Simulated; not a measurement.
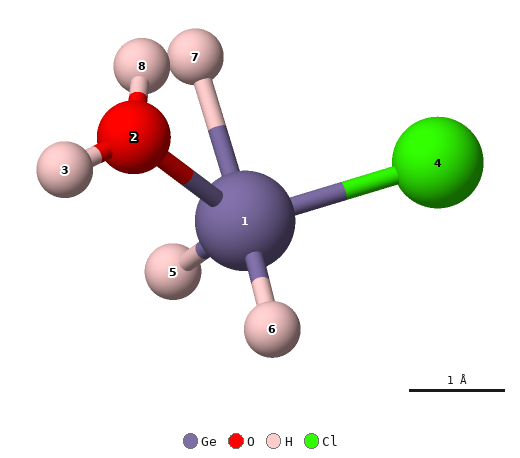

Figure 1. The starting structure (ball-and-stick view, seen at a tilt; atoms are numbered from 1 in the order of the input). Sticks mark near contacts.

GeH$_{5}$ClO: molecular dynamics (part 1 of 3)

GeH$_{5}$ClO, computed with RHF/def2-SVP.

It belongs to a series of runs on one base structure; here: dynamics from the highest image of the converged band. Figures and captions count atoms from 1; the log counts them from 0 in places.

### Input file
```yaml
crystal:
  periodic: [false, false, false]
  atoms:
    - { symbol: Ge, position_ang: [0.078526, 0.018187, 0.005076] }
    - { symbol: O, position_ang: [-0.044666, 0.332543, 1.934868] }
    - { symbol: H, position_ang: [-0.799622, 0.319926, 2.513287] }
    - { symbol: Cl, position_ang: [1.855476, -0.698763, -1.035894] }
    - { symbol: H, position_ang: [-0.734304, 1.027536, -0.79569] }
    - { symbol: H, position_ang: [-0.707718, -1.294137, 0.116798] }
    - { symbol: H, position_ang: [1.142931, 1.424214, 0.645841] }
    - { symbol: H, position_ang: [0.655877, 1.186793, 1.530913] }
basis:
  gaussian: { orbitals: def2-SVP }
hamiltonian:
  xc: hf
md:
  timestep: 0.5
  n_steps: 200
  ensemble: nve
  temperature: 100.0
  initial_velocities: maxwell_boltzmann
  seed: 9814
```

Machine: 1 thread of INTEL XEON PLATINUM @ 2.30GHz (Emerald Rapids), 24 GiB of memory available, shared host.

Run as:
```bash
dft run input.yaml --threads 1 --pin off --max-ram 2048MiB --backend cpu --events-out ev --progress --plain --runs-dir out
```

### What the program printed
```
Engine: dft, x86_64-unknown-linux-gnu
Functional definition: HF
  exchange = exact_x
  correlation = 0
924 factors; integrals over basis functions are off by at most 3.3e-4 eV
mean field evaluation 1: about -71076.6933 eV, gradient 3.1e1 eV
mean field evaluation 2: about -71076.7255 eV, gradient 3.1e1 eV
mean field evaluation 4: about -71078.8260 eV, gradient 2.5e0 eV
mean field evaluation 8: about -71078.8506 eV, gradient 1.2e-4 eV
mean field -71078.85060552 eV, -2612.0995807776 hartree, gradient 2.2e-5 eV, S^2 0.000000; 0 other end points of the search recorded, 0 dependent functions left out
the calculation of the forces begins
reference -71078.85060552 eV, -2612.0995807776 hartree; 31, 31 occupied and 58, 58 virtual orbitals, 924 factors
md step     0: t =     0.00 fs  T =   100.0 K  F+E_penalty+E_count = -71078.85060552 eV  E_kin = 0.077556 eV  conserved = -71078.77304952 eV  (34 SCF iters)
these checks for a lower state are left out or cut short: starts, cluster_reference, orbital_swaps, neighbouring_geometries, increment
924 factors; integrals over basis functions are off by at most 3.3e-4 eV
mean field evaluation 16: about -71078.8470 eV, gradient 1.8e-3 eV
mean field -71078.84697755 eV, -2612.0994474522 hartree, gradient 2.4e-5 eV, S^2 0.000000; 0 other end points of the search recorded, 0 dependent functions left out
the calculation of the forces begins
reference -71078.84697755 eV, -2612.0994474522 hartree; 31, 31 occupied and 58, 58 virtual orbitals, 924 factors
md step     1: t =     0.50 fs  T =    95.4 K  F+E_penalty+E_count = -71078.84697755 eV  E_kin = 0.074007 eV  conserved = -71078.77297026 eV  (36 SCF iters)
[... from here on the SCF iterations and repeated set-up lines of each step are left out, up to the last step ...]
md step     2: t =     1.00 fs  T =    83.5 K  F+E_penalty+E_count = -71078.83746766 eV  E_kin = 0.064762 eV  conserved = -71078.77270556 eV  (35 SCF iters)
md step     3: t =     1.50 fs  T =    69.4 K  F+E_penalty+E_count = -71078.82622734 eV  E_kin = 0.053829 eV  conserved = -71078.77239870 eV  (35 SCF iters)
md step     4: t =     2.00 fs  T =    59.0 K  F+E_penalty+E_count = -71078.81798766 eV  E_kin = 0.045752 eV  conserved = -71078.77223563 eV  (27 SCF iters)
md step     5: t =     2.50 fs  T =    55.4 K  F+E_penalty+E_count = -71078.81527413 eV  E_kin = 0.042975 eV  conserved = -71078.77229906 eV  (27 SCF iters)
md step     6: t =     3.00 fs  T =    57.6 K  F+E_penalty+E_count = -71078.81717469 eV  E_kin = 0.044672 eV  conserved = -71078.77250292 eV  (36 SCF iters)
md step     7: t =     3.50 fs  T =    61.8 K  F+E_penalty+E_count = -71078.82059680 eV  E_kin = 0.047917 eV  conserved = -71078.77267984 eV  (35 SCF iters)
md step     8: t =     4.00 fs  T =    64.5 K  F+E_penalty+E_count = -71078.82277275 eV  E_kin = 0.050054 eV  conserved = -71078.77271842 eV  (35 SCF iters)
md step     9: t =     4.50 fs  T =    65.0 K  F+E_penalty+E_count = -71078.82299848 eV  E_kin = 0.050378 eV  conserved = -71078.77262057 eV  (34 SCF iters)
md step    10: t =     5.00 fs  T =    64.8 K  F+E_penalty+E_count = -71078.82268795 eV  E_kin = 0.050224 eV  conserved = -71078.77246381 eV  (36 SCF iters)
md step    11: t =     5.50 fs  T =    66.9 K  F+E_penalty+E_count = -71078.82422361 eV  E_kin = 0.051887 eV  conserved = -71078.77233685 eV  (35 SCF iters)
md step    12: t =     6.00 fs  T =    73.8 K  F+E_penalty+E_count = -71078.82956700 eV  E_kin = 0.057269 eV  conserved = -71078.77229785 eV  (35 SCF iters)
md step    13: t =     6.50 fs  T =    86.3 K  F+E_penalty+E_count = -71078.83931915 eV  E_kin = 0.066960 eV  conserved = -71078.77235945 eV  (34 SCF iters)
md step    14: t =     7.00 fs  T =   103.2 K  F+E_penalty+E_count = -71078.85251390 eV  E_kin = 0.080028 eV  conserved = -71078.77248607 eV  (34 SCF iters)
md step    15: t =     7.50 fs  T =   122.0 K  F+E_penalty+E_count = -71078.86719428 eV  E_kin = 0.094594 eV  conserved = -71078.77260061 eV  (35 SCF iters)
md step    16: t =     8.00 fs  T =   140.6 K  F+E_penalty+E_count = -71078.88166578 eV  E_kin = 0.109062 eV  conserved = -71078.77260372 eV  (35 SCF iters)
md step    17: t =     8.50 fs  T =   159.4 K  F+E_penalty+E_count = -71078.89606547 eV  E_kin = 0.123642 eV  conserved = -71078.77242327 eV  (34 SCF iters)
md step    18: t =     9.00 fs  T =   182.3 K  F+E_penalty+E_count = -71078.91344577 eV  E_kin = 0.141358 eV  conserved = -71078.77208746 eV  (34 SCF iters)
md step    19: t =     9.50 fs  T =   216.0 K  F+E_penalty+E_count = -71078.93929640 eV  E_kin = 0.167530 eV  conserved = -71078.77176614 eV  (35 SCF iters)
md step    20: t =    10.00 fs  T =   267.3 K  F+E_penalty+E_count = -71078.97898101 eV  E_kin = 0.207273 eV  conserved = -71078.77170768 eV  (33 SCF iters)
md step    21: t =    10.50 fs  T =   337.9 K  F+E_penalty+E_count = -71079.03412428 eV  E_kin = 0.262053 eV  conserved = -71078.77207152 eV  (33 SCF iters)
md step    22: t =    11.00 fs  T =   422.5 K  F+E_penalty+E_count = -71079.10043016 eV  E_kin = 0.327661 eV  conserved = -71078.77276933 eV  (34 SCF iters)
md step    23: t =    11.50 fs  T =   510.3 K  F+E_penalty+E_count = -71079.16919003 eV  E_kin = 0.395758 eV  conserved = -71078.77343253 eV  (34 SCF iters)
md step    24: t =    12.00 fs  T =   592.1 K  F+E_penalty+E_count = -71079.23278223 eV  E_kin = 0.459217 eV  conserved = -71078.77356482 eV  (33 SCF iters)
md step    25: t =    12.50 fs  T =   668.7 K  F+E_penalty+E_count = -71079.29157634 eV  E_kin = 0.518632 eV  conserved = -71078.77294439 eV  (33 SCF iters)
md step    26: t =    13.00 fs  T =   753.2 K  F+E_penalty+E_count = -71079.35625253 eV  E_kin = 0.584147 eV  conserved = -71078.77210548 eV  (33 SCF iters)
md step    27: t =    13.50 fs  T =   860.4 K  F+E_penalty+E_count = -71079.43942201 eV  E_kin = 0.667282 eV  conserved = -71078.77214002 eV  (33 SCF iters)
md step    28: t =    14.00 fs  T =   988.8 K  F+E_penalty+E_count = -71079.54041452 eV  E_kin = 0.766904 eV  conserved = -71078.77351020 eV  (33 SCF iters)
md step    29: t =    14.50 fs  T =  1114.1 K  F+E_penalty+E_count = -71079.63942941 eV  E_kin = 0.864063 eV  conserved = -71078.77536591 eV  (33 SCF iters)
md step    30: t =    15.00 fs  T =  1203.2 K  F+E_penalty+E_count = -71079.70967851 eV  E_kin = 0.933188 eV  conserved = -71078.77649041 eV  (33 SCF iters)
md step    31: t =    15.50 fs  T =  1235.8 K  F+E_penalty+E_count = -71079.73489198 eV  E_kin = 0.958461 eV  conserved = -71078.77643098 eV  (33 SCF iters)
md step    32: t =    16.00 fs  T =  1213.3 K  F+E_penalty+E_count = -71079.71650915 eV  E_kin = 0.941003 eV  conserved = -71078.77550587 eV  (33 SCF iters)
md step    33: t =    16.50 fs  T =  1154.4 K  F+E_penalty+E_count = -71079.66956221 eV  E_kin = 0.895329 eV  conserved = -71078.77423355 eV  (33 SCF iters)
md step    34: t =    17.00 fs  T =  1085.5 K  F+E_penalty+E_count = -71079.61485359 eV  E_kin = 0.841840 eV  conserved = -71078.77301348 eV  (32 SCF iters)
md step    35: t =    17.50 fs  T =  1031.9 K  F+E_penalty+E_count = -71079.57244403 eV  E_kin = 0.800335 eV  conserved = -71078.77210948 eV  (34 SCF iters)
md step    36: t =    18.00 fs  T =  1012.7 K  F+E_penalty+E_count = -71079.55714322 eV  E_kin = 0.785431 eV  conserved = -71078.77171195 eV  (34 SCF iters)
md step    37: t =    18.50 fs  T =  1036.0 K  F+E_penalty+E_count = -71079.57538062 eV  E_kin = 0.803450 eV  conserved = -71078.77193073 eV  (34 SCF iters)
md step    38: t =    19.00 fs  T =  1097.2 K  F+E_penalty+E_count = -71079.62364508 eV  E_kin = 0.850925 eV  conserved = -71078.77272048 eV  (33 SCF iters)
md step    39: t =    19.50 fs  T =  1180.9 K  F+E_penalty+E_count = -71079.68962490 eV  E_kin = 0.915844 eV  conserved = -71078.77378111 eV  (33 SCF iters)
md step    40: t =    20.00 fs  T =  1267.3 K  F+E_penalty+E_count = -71079.75739493 eV  E_kin = 0.982871 eV  conserved = -71078.77452431 eV  (33 SCF iters)
md step    41: t =    20.50 fs  T =  1344.0 K  F+E_penalty+E_count = -71079.81666052 eV  E_kin = 1.042342 eV  conserved = -71078.77431837 eV  (33 SCF iters)
md step    42: t =    21.00 fs  T =  1416.5 K  F+E_penalty+E_count = -71079.87173246 eV  E_kin = 1.098577 eV  conserved = -71078.77315522 eV  (33 SCF iters)
md step    43: t =    21.50 fs  T =  1506.5 K  F+E_penalty+E_count = -71079.94049999 eV  E_kin = 1.168367 eV  conserved = -71078.77213346 eV  (32 SCF iters)
md step    44: t =    22.00 fs  T =  1631.3 K  F+E_penalty+E_count = -71080.03776555 eV  E_kin = 1.265182 eV  conserved = -71078.77258357 eV  (33 SCF iters)
md step    45: t =    22.50 fs  T =  1781.8 K  F+E_penalty+E_count = -71080.15634183 eV  E_kin = 1.381930 eV  conserved = -71078.77441215 eV  (34 SCF iters)
md step    46: t =    23.00 fs  T =  1924.1 K  F+E_penalty+E_count = -71080.26839546 eV  E_kin = 1.492228 eV  conserved = -71078.77616712 eV  (32 SCF iters)
md step    47: t =    23.50 fs  T =  2023.6 K  F+E_penalty+E_count = -71080.34617688 eV  E_kin = 1.569455 eV  conserved = -71078.77672186 eV  (32 SCF iters)
md step    48: t =    24.00 fs  T =  2067.1 K  F+E_penalty+E_count = -71080.37921128 eV  E_kin = 1.603142 eV  conserved = -71078.77606974 eV  (33 SCF iters)
md step    49: t =    24.50 fs  T =  2064.1 K  F+E_penalty+E_count = -71080.37560228 eV  E_kin = 1.600797 eV  conserved = -71078.77480512 eV  (33 SCF iters)
md step    50: t =    25.00 fs  T =  2037.5 K  F+E_penalty+E_count = -71080.35367310 eV  E_kin = 1.580179 eV  conserved = -71078.77349458 eV  (32 SCF iters)
md step    51: t =    25.50 fs  T =  2012.2 K  F+E_penalty+E_count = -71080.33309508 eV  E_kin = 1.560592 eV  conserved = -71078.77250279 eV  (34 SCF iters)
md step    52: t =    26.00 fs  T =  2007.2 K  F+E_penalty+E_count = -71080.32877283 eV  E_kin = 1.556713 eV  conserved = -71078.77205978 eV  (34 SCF iters)
md step    53: t =    26.50 fs  T =  2030.5 K  F+E_penalty+E_count = -71080.34705534 eV  E_kin = 1.574771 eV  conserved = -71078.77228410 eV  (34 SCF iters)
md step    54: t =    27.00 fs  T =  2077.0 K  F+E_penalty+E_count = -71080.38398833 eV  E_kin = 1.610868 eV  conserved = -71078.77312039 eV  (33 SCF iters)
md step    55: t =    27.50 fs  T =  2130.6 K  F+E_penalty+E_count = -71080.42659491 eV  E_kin = 1.652382 eV  conserved = -71078.77421329 eV  (32 SCF iters)
md step    56: t =    28.00 fs  T =  2171.3 K  F+E_penalty+E_count = -71080.45883781 eV  E_kin = 1.683977 eV  conserved = -71078.77486119 eV  (32 SCF iters)
md step    57: t =    28.50 fs  T =  2189.7 K  F+E_penalty+E_count = -71080.47251201 eV  E_kin = 1.698227 eV  conserved = -71078.77428546 eV  (31 SCF iters)
md step    58: t =    29.00 fs  T =  2199.3 K  F+E_penalty+E_count = -71080.47817874 eV  E_kin = 1.705712 eV  conserved = -71078.77246624 eV  (32 SCF iters)
md step    59: t =    29.50 fs  T =  2234.5 K  F+E_penalty+E_count = -71080.50382296 eV  E_kin = 1.732963 eV  conserved = -71078.77085997 eV  (32 SCF iters)
md step    60: t =    30.00 fs  T =  2322.9 K  F+E_penalty+E_count = -71080.57285547 eV  E_kin = 1.801572 eV  conserved = -71078.77128377 eV  (32 SCF iters)
md step    61: t =    30.50 fs  T =  2456.3 K  F+E_penalty+E_count = -71080.67865750 eV  E_kin = 1.905038 eV  conserved = -71078.77361982 eV  (31 SCF iters)
md step    62: t =    31.00 fs  T =  2592.5 K  F+E_penalty+E_count = -71080.78655738 eV  E_kin = 2.010660 eV  conserved = -71078.77589785 eV  (34 SCF iters)
md step    63: t =    31.50 fs  T =  2688.6 K  F+E_penalty+E_count = -71080.86183979 eV  E_kin = 2.085188 eV  conserved = -71078.77665157 eV  (32 SCF iters)
md step    64: t =    32.00 fs  T =  2728.4 K  F+E_penalty+E_count = -71080.89195573 eV  E_kin = 2.116024 eV  conserved = -71078.77593125 eV  (32 SCF iters)
md step    65: t =    32.50 fs  T =  2724.0 K  F+E_penalty+E_count = -71080.88716348 eV  E_kin = 2.112622 eV  conserved = -71078.77454102 eV  (32 SCF iters)
md step    66: t =    33.00 fs  T =  2702.2 K  F+E_penalty+E_count = -71080.86891650 eV  E_kin = 2.095695 eV  conserved = -71078.77322152 eV  (32 SCF iters)
md step    67: t =    33.50 fs  T =  2689.4 K  F+E_penalty+E_count = -71080.85818354 eV  E_kin = 2.085781 eV  conserved = -71078.77240277 eV  (32 SCF iters)
md step    68: t =    34.00 fs  T =  2702.5 K  F+E_penalty+E_count = -71080.86824571 eV  E_kin = 2.095989 eV  conserved = -71078.77225717 eV  (31 SCF iters)
md step    69: t =    34.50 fs  T =  2744.9 K  F+E_penalty+E_count = -71080.90165089 eV  E_kin = 2.128855 eV  conserved = -71078.77279557 eV  (32 SCF iters)
md step    70: t =    35.00 fs  T =  2805.9 K  F+E_penalty+E_count = -71080.95001679 eV  E_kin = 2.176123 eV  conserved = -71078.77389400 eV  (32 SCF iters)
md step    71: t =    35.50 fs  T =  2863.7 K  F+E_penalty+E_count = -71080.99622802 eV  E_kin = 2.220993 eV  conserved = -71078.77523466 eV  (32 SCF iters)
md step    72: t =    36.00 fs  T =  2892.8 K  F+E_penalty+E_count = -71081.01976177 eV  E_kin = 2.243522 eV  conserved = -71078.77623961 eV  (31 SCF iters)
md step    73: t =    36.50 fs  T =  2874.8 K  F+E_penalty+E_count = -71081.00578237 eV  E_kin = 2.229575 eV  conserved = -71078.77620732 eV  (32 SCF iters)
md step    74: t =    37.00 fs  T =  2811.7 K  F+E_penalty+E_count = -71080.95548845 eV  E_kin = 2.180647 eV  conserved = -71078.77484160 eV  (32 SCF iters)
md step    75: t =    37.50 fs  T =  2729.5 K  F+E_penalty+E_count = -71080.88975977 eV  E_kin = 2.116891 eV  conserved = -71078.77286897 eV  (33 SCF iters)
md step    76: t =    38.00 fs  T =  2664.1 K  F+E_penalty+E_count = -71080.83789476 eV  E_kin = 2.066162 eV  conserved = -71078.77173291 eV  (33 SCF iters)
md step    77: t =    38.50 fs  T =  2636.3 K  F+E_penalty+E_count = -71080.81673136 eV  E_kin = 2.044590 eV  conserved = -71078.77214166 eV  (32 SCF iters)
md step    78: t =    39.00 fs  T =  2639.5 K  F+E_penalty+E_count = -71080.82039034 eV  E_kin = 2.047067 eV  conserved = -71078.77332337 eV  (32 SCF iters)
md step    79: t =    39.50 fs  T =  2652.0 K  F+E_penalty+E_count = -71080.83088118 eV  E_kin = 2.056795 eV  conserved = -71078.77408641 eV  (26 SCF iters)
md step    80: t =    40.00 fs  T =  2658.1 K  F+E_penalty+E_count = -71080.83553924 eV  E_kin = 2.061548 eV  conserved = -71078.77399113 eV  (26 SCF iters)
md step    81: t =    40.50 fs  T =  2657.6 K  F+E_penalty+E_count = -71080.83447572 eV  E_kin = 2.061133 eV  conserved = -71078.77334311 eV  (26 SCF iters)
md step    82: t =    41.00 fs  T =  2661.5 K  F+E_penalty+E_count = -71080.83677534 eV  E_kin = 2.064128 eV  conserved = -71078.77264737 eV  (26 SCF iters)
md step    83: t =    41.50 fs  T =  2682.8 K  F+E_penalty+E_count = -71080.85292112 eV  E_kin = 2.080652 eV  conserved = -71078.77226910 eV  (26 SCF iters)
md step    84: t =    42.00 fs  T =  2729.1 K  F+E_penalty+E_count = -71080.88891779 eV  E_kin = 2.116549 eV  conserved = -71078.77236844 eV  (26 SCF iters)
md step    85: t =    42.50 fs  T =  2798.7 K  F+E_penalty+E_count = -71080.94350002 eV  E_kin = 2.170543 eV  conserved = -71078.77295659 eV  (27 SCF iters)
md step    86: t =    43.00 fs  T =  2880.3 K  F+E_penalty+E_count = -71081.00779378 eV  E_kin = 2.233846 eV  conserved = -71078.77394741 eV  (26 SCF iters)
md step    87: t =    43.50 fs  T =  2954.8 K  F+E_penalty+E_count = -71081.06675457 eV  E_kin = 2.291621 eV  conserved = -71078.77513370 eV  (26 SCF iters)
md step    88: t =    44.00 fs  T =  2999.9 K  F+E_penalty+E_count = -71081.10273680 eV  E_kin = 2.326640 eV  conserved = -71078.77609688 eV  (26 SCF iters)
md step    89: t =    44.50 fs  T =  2999.2 K  F+E_penalty+E_count = -71081.10229554 eV  E_kin = 2.326081 eV  conserved = -71078.77621500 eV  (26 SCF iters)
```

Timing: the run behind this (8 atoms in its input) needed 3.9 min of wall time on one thread of Intel Xeon Platinum 8581C (Emerald Rapids). The machine was shared with other jobs. The program was a development build.
